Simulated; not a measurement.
# SiC/AlN/ZrB2: a contact from a semiconductor to a metal, part 4 of 6

Wanted: barrier heights, local density of states and T(E) for SiC/AlN/ZrB2. The semiconductor is SiC zinc blende(111), undoped, with its far face capped by hydrogen, and the metal is ZrB2 AlB2(0001), with AlN zinc blende(111) between them (whole bilayers). After relaxation the nearest pair at the metal is Zr–Al at 3.28 Å, at a slant. The common net has a side of 3.104 Å, which strains the semiconductor by +0.2 %, the layer between by -0.2 % and the metal by -2.4 %, against typed lattice constants near PBE's. The first steps treat the bulk crystals alone.

PBE DFT, plane waves, PAW files (the session's first sound run).

So far. Step 4 (Relaxation): The largest force component on a free atom ends at 0.017 eV/Å. At one or more of this run's solves the program warned of density in the dipole ramp over its bound, where dipole, forces and levels can be off.

## 5. T(E) from the semiconductor into the metal, atomic planes in the barrier 4, gap between the electrodes 7.84 Å

This step: PBE DFT, plane waves, PAW files; ballistic transmission by layer matching between semi-infinite leads.

System of this step: SiC/AlN/ZrB2. The cell holds 37 atoms: 7 C, 7 Si, 2 N, 2 Al, 6 Zr, 12 B and 1 H. Cell: a = 3.104 Å, b = 3.104 Å, c = 58.385 Å, α = 90.0°, β = 90.0°, γ = 120.0°. Regions: left electrode, 14 atoms (7 C and 7 Si); barrier, 4 atoms (2 N and 2 Al); right electrode, 18 atoms (6 Zr and 12 B). Vacuum lies along c.

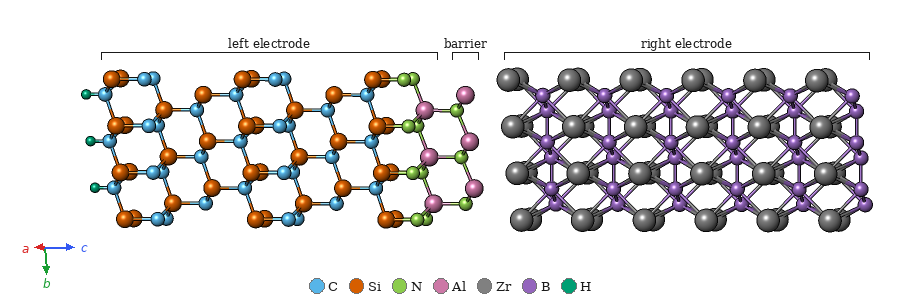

The cell of this step (carbon blue, silicon orange, nitrogen green, aluminium pink, zirconium grey, boron purple, hydrogen teal). 1×3×1 cells are drawn. Some periodic images of atoms are drawn too.

The semiconductor is one lead and the metal the other. The lead's open channels mark its band edges against the Fermi level.

input.yaml

```yaml
crystal:
  lattice:
    - [3.104, 0.0, 0.0]
    - [-1.552, 2.6881428533, 0.0]
    - [0.0, 0.0, 58.3850410407]
  atoms:
    - { symbol: C, position: [0.66666667, 0.33333333, 0.1387341664] }
    - { symbol: Si, position: [0.0, 0.0, 0.149534894] }
    - { symbol: C, position: [0.0, 0.0, 0.1820241461] }
    - { symbol: Si, position: [0.33333333, 0.66666667, 0.1928248736] }
    - { symbol: C, position: [0.33333333, 0.66666667, 0.2253141258] }
    - { symbol: Si, position: [0.66666667, 0.33333333, 0.2361148533] }
    - { symbol: C, position: [0.66666667, 0.33333333, 0.2686041055] }
    - { symbol: Si, position: [0.0, 0.0, 0.279404833] }
    - { symbol: C, position: [0.0, 0.0, 0.3118940851] }
    - { symbol: Si, position: [0.33333333, 0.66666667, 0.3226948127] }
    - { symbol: C, position: [0.33333333, 0.66666667, 0.3551840648] }
    - { symbol: Si, position: [0.66666667, 0.33333333, 0.3659847924] }
    - { symbol: C, position: [0.66666667, 0.33333333, 0.3986912507] }
    - { symbol: Si, position: [0.0, 0.0, 0.4089196413] }
    - { symbol: "N", position: [0.0, 0.0, 0.4397355441] }
    - { symbol: Al, position: [0.33333333, 0.66666667, 0.4516948506] }
    - { symbol: "N", position: [0.33333333, 0.66666667, 0.4834424705] }
    - { symbol: Al, position: [0.66666667, 0.33333333, 0.496274066] }
    - { symbol: Zr, position: [0.0, 0.0, 0.5432837122] }
    - { symbol: B, position: [0.33333333, 0.66666667, 0.5730448488] }
    - { symbol: B, position: [0.66666667, 0.33333333, 0.5730824812] }
    - { symbol: Zr, position: [0.0, 0.0, 0.6038053377] }
    - { symbol: B, position: [0.33333333, 0.66666667, 0.634505442] }
    - { symbol: B, position: [0.66666667, 0.33333333, 0.634505442] }
    - { symbol: Zr, position: [0.0, 0.0, 0.6652055462] }
    - { symbol: B, position: [0.33333333, 0.66666667, 0.6959056505] }
    - { symbol: B, position: [0.66666667, 0.33333333, 0.6959056505] }
    - { symbol: Zr, position: [0.0, 0.0, 0.7266057547] }
    - { symbol: B, position: [0.33333333, 0.66666667, 0.7573058589] }
    - { symbol: B, position: [0.66666667, 0.33333333, 0.7573058589] }
    - { symbol: Zr, position: [0.0, 0.0, 0.7880059632] }
    - { symbol: B, position: [0.33333333, 0.66666667, 0.8187060674] }
    - { symbol: B, position: [0.66666667, 0.33333333, 0.8187060674] }
    - { symbol: Zr, position: [0.0, 0.0, 0.8494061717] }
    - { symbol: B, position: [0.33333333, 0.66666667, 0.8801062759] }
    - { symbol: B, position: [0.66666667, 0.33333333, 0.8801062759] }
    - { symbol: H, position: [0.66666667, 0.33333333, 0.1198937241] }
kpoints:
  mp_grid: { grid: [12, 12, 1] }
scf:
  occupations: { method: fermi_dirac, width: 0.1 }
  max_iter: 150
hamiltonian:
  xc: pbe
efield:
  axis: 3
  dipole_correction: true
output:
  transmission:
    kmesh: [18, 18]
    e_range: [-2.5, 2.5]
    de: 0.05
    leads: [[5, 7], [27, 30]]
  dos: { projected: true, e_range: [-6, 5], de: 0.05 }
  write_potential: true
  write_density: true
  volumetric_format: npy
  elf: true
```

Run with:

```sh
$ dft run input.yaml --threads 4 --pin off --max-ram 16384MiB --backend cpu --events-out ev --progress --plain --runs-dir out
```

Numbers of over 12 decimals in the logs are rounded to 6 here.

The log of the run:

```text
[...]
Crystal: 37 atoms, lattice volume = 487.165 Å³
Basis set: ecut = 420 eV, 9483 PW (Γ)
Bands: 128, of which v1, the nominal top of the filled ones, is band 91 counted from 1 (90 counted from 0)
Symmetry: 6 space group operations
[...]
k-points: 19 of 144 (time reversal used)
[...]
SCF iter   1: F=—  HF=-35063.413649 eV  |F-HF|=—  |Δ(HF+E_count)|=         —  Δρ=1.07e-2  dr2=1.29e2  ethr=1.77e-3  p=-0.080 e·Å  D=-2.99e-2 V/Å  ΔV_dip=1.75 eV  dr2_dipole=1.93e2  V_vac-E_F(+/−)=5.85/4.08 eV  ⟨swp⟩=8.9  Hψ=12845  notcnv=0  defer=248
[...]
SCF iter  15: F=-35062.595961 eV  HF=-35062.595961 eV  |F-HF|=2.27e-8  |Δ(HF+E_count)|=   9.73e-9  Δρ=1.57e-6  dr2=4.19e-8  ethr=5.52e-11  p=-0.157 e·Å  D=-5.84e-2 V/Å  ΔV_dip=3.41 eV  dr2_dipole=2.81e-9  V_vac-E_F(+/−)=6.16/2.76 eV  ⟨swp⟩=29.7  Hψ=14399  notcnv=0
[...]
SCF 1 converged in 15 iterations: F = -35062.595961 eV  dr2 = 4.19e-8
[...]
transmission: 178 of 1776 steps passed
transmission: 358 of 1776 steps passed
[...]
transmission: 1776 of 1776 steps passed
WARN: The output density's exchange-correlation potential varies sharply where the density is thin. Do not read a vacuum level from v_tot or v_xc, or from such a field of the output density. On a cell that repeats whose density bears no net charge and no dipole along the vacuum's axis use v_es (v_loc + v_h of the components); under efield.dipole_correction with no amplitude use v_es + v_field, which holds any externa [...]
SCF converged after 15 iterations
Free energy (F): -35062.595961 eV
[...]
Internal energy: -35062.452817 eV  (E = F + TS)
E sigma→0 (E₀):  -35062.524389 eV
Entropy (-TS):   -0.143144 eV (-3.869 meV/atom)
Fermi energy:    9.026662 eV
Dipole field:    D = -0.058440 V/Å  (p = -0.157336 e·Å, saw-weighted, corrected)
Work function:   Φ+ = 6.1653 eV (in doubt: plateau slope 1.5e-2 eV/Å)   Φ− = 2.7547 eV
[...]
--- Band table (eV; the first three rows and the last of 19) ---
  k-point 0: bands = [... 87 lower, 9.2493, 9.3839, 9.9418, 9.9418, 10.0090, 10.1376, 10.1376, 10.2706, ... 33 higher]
  k-point 1: bands = [... 87 lower, 8.9469, 9.2014, 9.5287, 9.8228, 9.9826, 10.1966, 10.2306, 10.4503, ... 33 higher]
  k-point 2: bands = [... 87 lower, 8.4921, 8.5395, 8.6529, 9.3362, 9.7702, 10.4274, 10.4966, 10.6984, ... 33 higher]
  k-point 18: bands = [... 87 lower, 6.7043, 8.0573, 9.0148, 9.3141, 9.3141, 10.3541, 10.9188, 10.9570, ... 33 higher]
--- Transmission ---
  basis      : 73 plane waves across, 48 finite elements along
  points     : 37, standing for a mesh of 18 x 18
  energies   : 101 from -2.500000 to 2.500000 eV about the Fermi level, 0.050000 eV apart; the leads are filled to 0.000000 eV, and channels, transmission and decay are at 0.000000 eV
  crystal 0  : C1Si1, at the sites [5, 7], period 2.5275 Å, over 15.16 Å; its Hamiltonian steps by up to 108.0 meV: too much for a lead, lay more layers or, if its atoms are ordered, name the step of that order
    offset         : up to 0.0000 Å between an atom of the period and one for which it stands
    channels       : 2.777778e-2 a spin
    conductance    : none, the energies end too early or step too widely for 300 K: set another output.transmission.e_range or a lower de, or, where they end at an eighth of basis.ecutwfc, a higher one
    slowest decay  : 0.0764 /Å at (0.4444, 0.0556)
  crystal 1  : Zr1B2, at the sites [27, 30], period 3.5849 Å, over 20.31 Å; its Hamiltonian steps by up to 147.2 meV: too much for a lead, lay more layers or, if its atoms are ordered, name the step of that order
[...]
channels       : 2.067901e-1 a spin
[...]
slowest decay  : 0.0255 /Å at (0.2222, 0.2222)
  junction   : crystal 0 to crystal 1, 16.95 to 40.83 Å
    transmission   : 0.000000e0 a spin
[...]
```

Run time: 2.5 min. Hardware: 4 threads of Arm Neoverse V2, shared host; peak memory 2.5 GiB; 9.5 min of CPU time.

Numbers from this step:

```
free energy                                         : -35062.5960 eV
Fermi energy                                        : 9.027 eV
level to which the leads are filled                 : 0 eV from the Fermi level
transmission at the Fermi level (a spin, zone mean) : 0
channels of the lower lead                          : 0.02778
channels of the upper lead                          : 0.2068
potential step in the lower lead                    : 108 meV
potential step in the upper lead                    : 147.2 meV
```

One spin. Transmission, zone mean against energy, zero at the Fermi level:

```csv
energy (eV),"transmission, zone mean"
-2.5000,7.6e-4
-2.3000,0.0179
-2.2500,0.00427
-2.0000,0.00734
-1.7500,0.0124
-1.6500,0.0130
-1.5000,0
-1.2500,0
-1.0000,0
-0.7500,0
-0.5000,0
-0.2500,0
0.0000,0
0.2500,0
0.5000,5.1e-5
0.7500,0.00102
1.0000,0.0273
1.2000,0.0208
1.2500,0.0122
1.5000,0.0219
1.7500,0.0347
2.0000,0.0503
2.2500,0.0548
2.4500,0.112
2.5000,0.0972
```

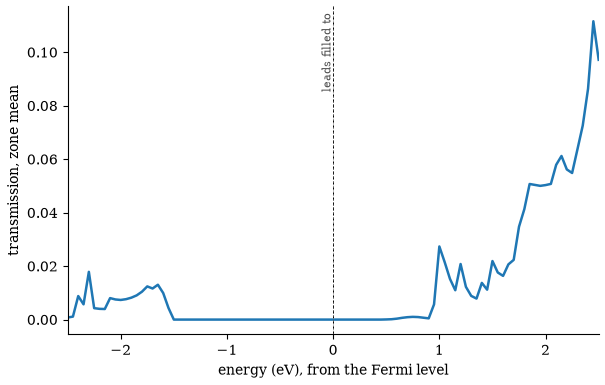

Transmission, zone mean against energy.

One spin. Open channels, zone mean against energy, zero at the Fermi level:

```csv
energy (eV),lower lead,upper lead
-2.5000,0.972,0.540
-2.2500,0.657,1
-2.0000,0.472,0.926
-1.7500,0.213,0.769
-1.5000,0,0.769
-1.2500,0,0.676
-1.0000,0,0.472
-0.7500,0,0.546
-0.5000,0,0.262
-0.2500,0,0.299
0.0000,0.0278,0.207
0.2500,0.0648,0.448
0.5000,0.139,0.559
0.7500,0.176,0.799
1.0000,0.306,0.886
1.2500,0.343,1.11
1.5000,0.472,1.42
1.7500,0.528,1.58
2.0000,0.602,1.64
2.2500,0.713,1.67
2.5000,0.898,1.69
```

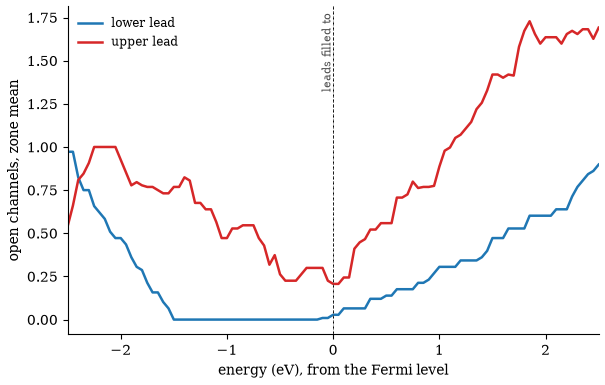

Open channels, zone mean, plotted against energy.

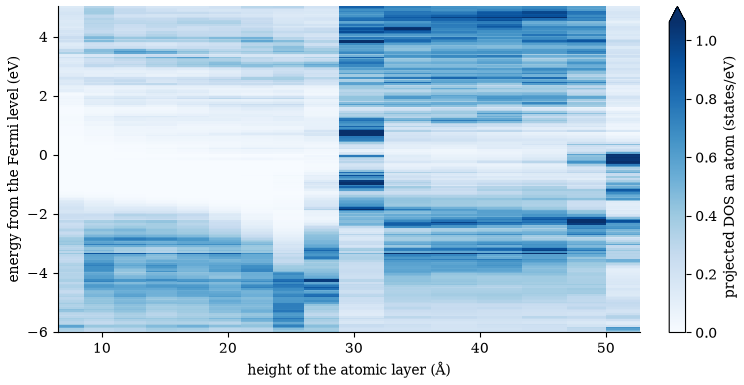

Projected DOS an atom over height of the atomic layer and energy from the Fermi level. Layers: H C Si C Si C Si C Si C Si C Si C Si N Al N Al Zr B2 Zr B2 Zr B2 Zr B2 Zr B2 Zr B2; projections on atoms miss part of the total, and the computed bands can run out at the top of the range; a column is the mean of 2 neighbouring layers, the last of those left over.

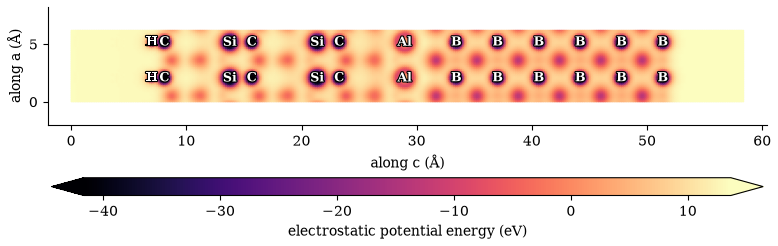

Electrostatic potential energy in the ca plane at fractional y = 0.333, with atoms of C and Si and Al and B and H within 0.2 Å of it. With pseudopotentials it is smooth inside the atoms' cores, unlike the true potential.

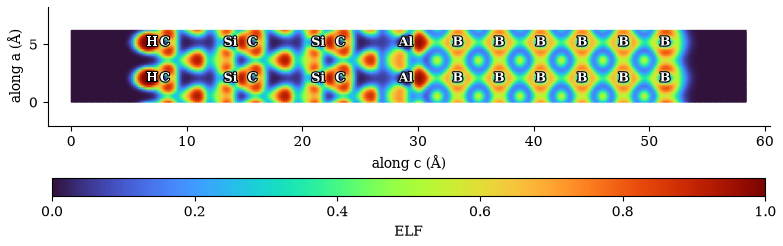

ELF in the ca plane at fractional y = 0.333, with atoms of C and Si and Al and B and H within 0.2 Å of it. It is the smooth field of the valence electrons, not physical close to the nuclei.

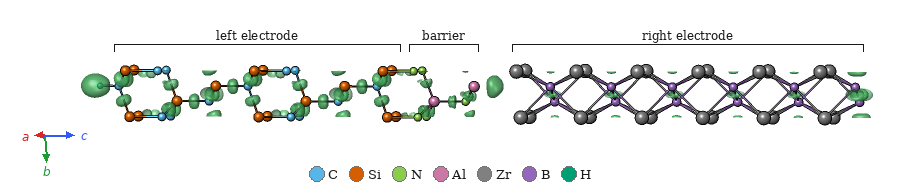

Surface of ELF = 0.85.

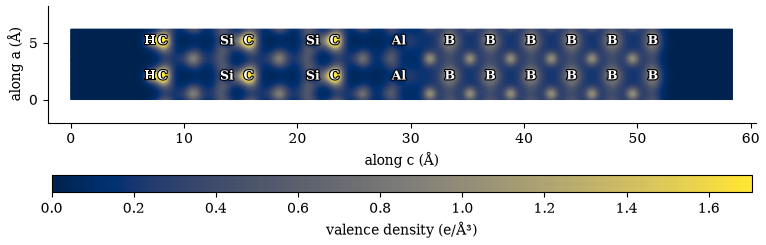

Valence density in the ca plane at fractional y = 0.333, with atoms of C and Si and Al and B and H within 0.2 Å of it. It is the smooth field of the valence electrons, not physical close to the nuclei.

The semiconductor's channels close between -1.55 and -0.10 eV. In the worse lead the potential repeats within 147 meV, which the program flags as too much for a lead, so the metal lead, which has this step, is on the short side. At one or more of this run's solves the program warned of density in the dipole ramp over its bound, where dipole, forces and levels can be off.

(Continued in part 5 of 6.)

[Logs are printed without paths, hosts, clocks, repeated set-up lines and the standing remarks that a program may print on its own settings, such as how far it seeks lower states.]

[Hosts, paths, dates, database ids (printed as entryN), source tags and the programs' standing remarks are cut or masked in the printed files.]
